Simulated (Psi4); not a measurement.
# MP2/aug-cc-pVDZ run of [SiCl3]+ (SMILES Cl[Si+](Cl)Cl)

Aim: the energy change on altering one bond length of [SiCl3]+ at MP2/aug-cc-pVDZ, from 2 runs. 

Program for the calculation: Psi4 1.11.

2 further runs of the same task are left out: 2 set aside as unsound or not needed.

## (1) The structure to begin with

The species is [SiCl3]+ (4 atoms), meant as a singlet with charge +1. SMILES: `Cl[Si+](Cl)Cl`. Geometry: relaxed at PBE0-D4/def2-TZVP.

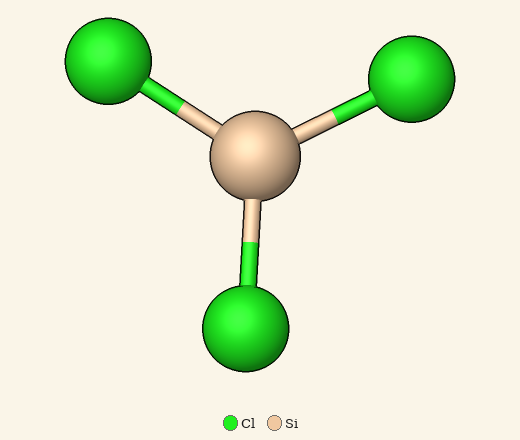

The structure, seen from a chosen angle (chlorine green, silicon light orange).

## (2) The energy at MP2/aug-cc-pVDZ

File run.py:

```python
import psi4

psi4.set_memory(2200000000)
psi4.set_num_threads(1)
psi4.core.set_output_file('run.log', False)

geom = psi4.geometry("""
1 1
Cl    -1.556000    -0.622300     0.990900
Si     0.000000    -0.000100    -0.000100
Cl     1.772000    -0.669600     0.449500
Cl    -0.216000     1.292000    -1.440300
symmetry c1
no_reorient
no_com
""")

options = {'basis': 'aug-cc-pVDZ', 'reference': 'rhf', 'puream': True, 'e_convergence': 1e-09, 'd_convergence': 1e-08, 'scf_type': 'pk', 'num_frozen_docc': 20, 'mp2_type': 'conv'}
psi4.set_options(options)

E = psi4.energy("mp2", molecule=geom)
print(f'mp2 energy: {E:.10f} Eh')
for k, v in sorted(psi4.core.scalar_variables().items()):
    print(f'{k:45s} {v:18.10f}')
```

The run is started by

```
$ python run.py
```

run.log:

```text
[...]
  Running in c1 symmetry.
[...]
  Nuclear repulsion =  330.127150927455659
[...]
  Multiplicity = 1
[...]
  Nalpha       = 32
  Nbeta        = 32
[...]
    Number of basis functions: 108
[...]
   @RHF iter   1: -1667.21826018159163    4.93491e-01   2.67303e-03 ADIIS/DIIS
[...]
   @RHF iter  10: -1667.27887907302147   -9.54969e-12   1.93742e-09 DIIS
[...]
    Orbital Energies [Eh]
    ---------------------
    Doubly Occupied:
       1A   -105.092483     2A   -105.092482     3A   -105.092479
       4A    -69.194412     5A    -10.820042     6A    -10.820041
       7A    -10.820036     8A     -8.287300     9A     -8.287299
      10A     -8.287295    11A     -8.284092    12A     -8.284092
      13A     -8.284088    14A     -8.283738    15A     -8.283738
      16A     -8.283735    17A     -6.528426    18A     -4.635406
      19A     -4.634588    20A     -4.634588    21A     -1.398772
      22A     -1.352467    23A     -1.352464    24A     -0.931979
      25A     -0.818583    26A     -0.818580    27A     -0.765301
      28A     -0.728656    29A     -0.728654    30A     -0.713321
      31A     -0.713318    32A     -0.690987
[...]
  @RHF Final Energy: -1667.27887907302147
   => Energetics <=
    Nuclear Repulsion Energy =            330.1271509274556593
    One-Electron Energy =               -2948.9251704991024781
    Two-Electron Energy =                 951.5191404986253474
    Total Energy =                      -1667.2788790730214714
[...]
 Multipole Moments:
 ------------------------------------------------------------------------------------
     Multipole            Electronic (a.u.)      Nuclear  (a.u.)        Total (a.u.)
 ------------------------------------------------------------------------------------
 L = 1.  Multiply by 2.5417464519 to convert [e a0] to [Debye]
 Dipole X            :          0.0000159            0.0000000            0.0000159
 Dipole Y            :         -0.0007529            0.0005669           -0.0001860
 Dipole Z            :         -0.0007656            0.0005669           -0.0001986
 Magnitude           :                                                    0.0002726
[...]
	SCS-MP2 Total Energy (a.u.)        : -1667.76712087861051
	SOS-MP2 Total Energy (a.u.)        : -1667.72057551938815
	SCSN-MP2 Total Energy (a.u.)       : -1667.52463856971508
[...]
	SOS-PI-MP2 Total Energy (a.u.)     : -1667.79419159378267
[...]
	MP2 Total Energy (a.u.)            : -1667.78659552266049
[...]
```

Standard output:

```text
mp2 energy: -1667.7865955227 Eh
CURRENT CORRELATION ENERGY                         -0.5077164496
CURRENT ENERGY                                  -1667.7865955227
CURRENT REFERENCE ENERGY                        -1667.2788790730
DD SOLVATION ENERGY                                 0.0000000000
HF KINETIC ENERGY                                1667.3633437983
HF POTENTIAL ENERGY                             -3334.6422228713
HF TOTAL ENERGY                                 -1667.2788790730
HF VIRIAL RATIO                                     1.9999493423
MP2 CORRELATION ENERGY                             -0.5077164496
MP2 DOUBLES ENERGY                                 -0.5077164496
MP2 OPPOSITE-SPIN CORRELATION ENERGY               -0.3680803720
MP2 SAME-SPIN CORRELATION ENERGY                   -0.1396360777
MP2 SINGLES ENERGY                                  0.0000000000
MP2 TOTAL ENERGY                                -1667.7865955227
NUCLEAR REPULSION ENERGY                          330.1271509275
ONE-ELECTRON ENERGY                             -2948.9251704991
PCM POLARIZATION ENERGY                             0.0000000000
PE ENERGY                                           0.0000000000
SCF ITERATION ENERGY                            -1667.2788790730
SCF ITERATIONS                                     10.0000000000
SCF TOTAL ENERGY                                -1667.2788790730
SCS(N)-MP2 CORRELATION ENERGY                      -0.2457594967
SCS(N)-MP2 TOTAL ENERGY                         -1667.5246385697
SCS-MP2 CORRELATION ENERGY                         -0.4882418056
SCS-MP2 TOTAL ENERGY                            -1667.7671208786
SCS-MP2-VDW CORRELATION ENERGY                     -0.5409609150
SCS-MP2-VDW TOTAL ENERGY                        -1667.8198399880
SOS-MP2 CORRELATION ENERGY                         -0.4416964464
SOS-MP2 TOTAL ENERGY                            -1667.7205755194
SOS-PI-MP2 CORRELATION ENERGY                      -0.5153125208
SOS-PI-MP2 TOTAL ENERGY                         -1667.7941915938
TWO-ELECTRON ENERGY                               951.5191404986
```

Wall time 29 s (1 thread of Intel Xeon 6975P-C (Granite Rapids), shared host); peak memory 0.74 GiB.

## (3) The distorted shape, same level

File cl3si.xyz:

```xyz
4
Cl3Si
Cl    -1.523602    -0.816105     1.206918
Si     0.032398    -0.193905     0.215918
Cl     1.804398    -0.863405     0.665518
Cl    -0.216000     1.292000    -1.440300
```

File run_ase.py:

```python
import numpy as np
from ase.calculators.psi4 import Psi4
from ase.io import read

mol = read('cl3si.xyz')
calc = Psi4(atoms=mol, method='mp2', basis='aug-cc-pVDZ', memory='2200MB', num_threads=1, charge=1, multiplicity=1, label='calc', reference='rhf')
calc.psi4.set_options({'puream': True, 'e_convergence': 1e-09, 'd_convergence': 1e-08, 'scf_type': 'pk', 'num_frozen_docc': 20, 'mp2_type': 'conv'})
mol.calc = calc

print(f'energy: {mol.get_potential_energy():.6f} eV')
```

The run is started by

```
$ python run_ase.py
```

calc.dat:

```text
[...]
  Running in c1 symmetry.
[...]
  Nuclear repulsion =  315.293458268249140
[...]
  Multiplicity = 1
[...]
  Nalpha       = 32
  Nbeta        = 32
[...]
    Number of basis functions: 108
[...]
   @RHF iter   1: -1667.17136239847650    2.37906e-01   3.00628e-03 DIIS/ADIIS
[...]
   @RHF iter  11: -1667.25437613474742   -1.72804e-11   7.73758e-09 DIIS
[...]
    Orbital Energies [Eh]
    ---------------------
    Doubly Occupied:
       1A   -105.105220     2A   -105.105216     3A   -105.074786
       4A    -69.215654     5A    -10.832351     6A    -10.832346
       7A    -10.795775     8A     -8.299603     9A     -8.299600
      10A     -8.296324    11A     -8.296321    12A     -8.295952
      13A     -8.295948    14A     -8.262942    15A     -8.259812
      16A     -8.259586    17A     -6.544297    18A     -4.651732
      19A     -4.650964    20A     -4.649139    21A     -1.396058
      22A     -1.362345    23A     -1.297460    24A     -0.930797
      25A     -0.819099    26A     -0.790748    27A     -0.761785
      28A     -0.722287    29A     -0.718975    30A     -0.717640
      31A     -0.681131    32A     -0.676257
[...]
  @RHF Final Energy: -1667.25437613474742
   => Energetics <=
    Nuclear Repulsion Energy =            315.2934582682491396
    One-Electron Energy =               -2919.2993688871547420
    Two-Electron Energy =                 936.7515344841582419
    Total Energy =                      -1667.2543761347474174
[...]
 Multipole Moments:
 ------------------------------------------------------------------------------------
     Multipole            Electronic (a.u.)      Nuclear  (a.u.)        Total (a.u.)
 ------------------------------------------------------------------------------------
 L = 1.  Multiply by 2.5417464519 to convert [e a0] to [Debye]
 Dipole X            :          0.0522903            0.0064300            0.0587203
 Dipole Y            :         -0.3128256           -0.0385438           -0.3513694
 Dipole Z            :          0.3484648            0.0427937            0.3912585
 Magnitude           :                                                    0.5291425
[...]
	SCS-MP2 Total Energy (a.u.)        : -1667.74759078175339
	SOS-MP2 Total Energy (a.u.)        : -1667.73822328962774
	SCSN-MP2 Total Energy (a.u.)       : -1667.50035287607761
[...]
	SOS-PI-MP2 Total Energy (a.u.)     : -1667.77544230154149
[...]
	MP2 Total Energy (a.u.)            : -1667.76632576600559
[...]
```

On the terminal:

```text
energy: -45382.233289 eV
```

Wall time 33 s (1 thread of Intel Xeon 6975P-C (Granite Rapids), shared host); peak memory 0.74 GiB.

## (4) Summary of results

At MP2/aug-cc-pVDZ, 20 core orbitals frozen:

| quantity | value |
| --- | --- |
| first shape: total energy | -1667.78660 Eh |
| first shape: HOMO energy (Hartree–Fock orbitals) | -18.80 eV |
| first shape: LUMO energy (Hartree–Fock orbitals) | -4.91 eV |
| first shape: HOMO–LUMO gap (Hartree–Fock orbitals) | 13.90 eV |
| first shape: correlation energy (20 core orbitals frozen) | -507.7 mEh |
| distorted shape: total energy | -1667.76633 Eh |
| distorted shape: HOMO energy (Hartree–Fock orbitals) | -18.40 eV |
| distorted shape: LUMO energy (Hartree–Fock orbitals) | -5.36 eV |
| distorted shape: HOMO–LUMO gap (Hartree–Fock orbitals) | 13.04 eV |
| distorted shape: correlation energy (20 core orbitals frozen) | -511.9 mEh |
| energy change with the Si2–Cl4 bond stretched from 1.947 to 2.239 Å | 0.552 eV |

What this shows: With the Si2–Cl4 bond stretched from 1.947 to 2.239 Å the energy rises by 0.55 eV (12.7 kcal/mol). The first shape isn't relaxed at this level, so the change isn't measured from a minimum.
